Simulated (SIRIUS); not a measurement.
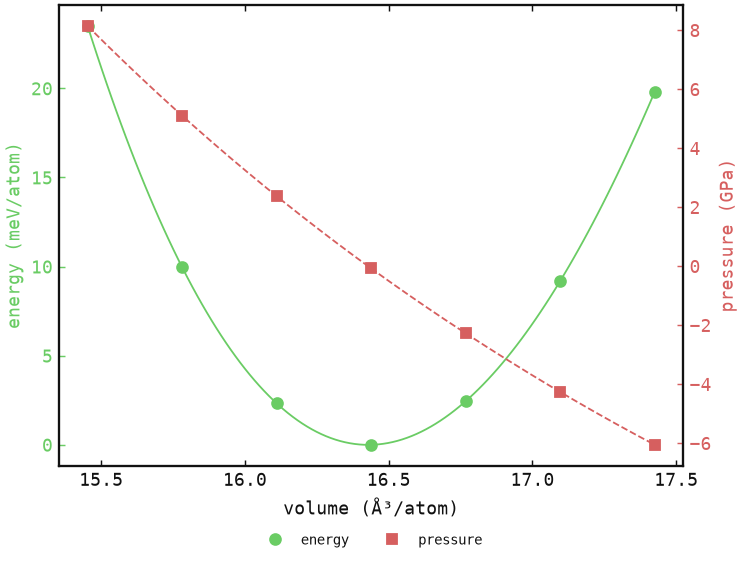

Computed with SIRIUS 7.10.0: plane-wave DFT, no spin polarisation; energies at scaled volumes of the given cell, shape and fractions fixed, counted from the fit's minimum, third-order Birch-Murnaghan fit. Level: PBE.

k mesh 8×8×8; occupations Fermi–Dirac; smearing width 0.05 eV; potentials dojo sr pbe 0.4.1 standard; wave cutoff 1177 eV; density cutoff 4707 eV.

Cell as given: a = 3.204 Å, b = 3.204 Å, c = 3.204 Å, α = 90.00°, β = 90.00°, γ = 90.00°; 2 atoms.

Figure. Energy and pressure against volume for TiSe, space group Pm-3m (No. 221) (cell built by us, not taken from a database).

A third-order Birch–Murnaghan fit gives V0 = 16.43 Å³/atom, B0 = 117 GPa and B′ = 4.3. The energy is 23.50 meV/atom at volume 15.45 Å³/atom and 19.82 meV/atom at 17.43 Å³/atom; the lowest computed point is at volume 16.44 Å³/atom (0.00 meV/atom), in a single well. The pressure falls from 8.14 GPa at volume 15.45 Å³/atom to −6.06 GPa at 17.43 Å³/atom, and changes sign near 16.43 Å³/atom.

Timing: the PBE equation of state behind this (2 atoms in its input) took 9.4 min of wall time on one thread of Arm Neoverse N1. The host was shared with other jobs, which can slow a run.
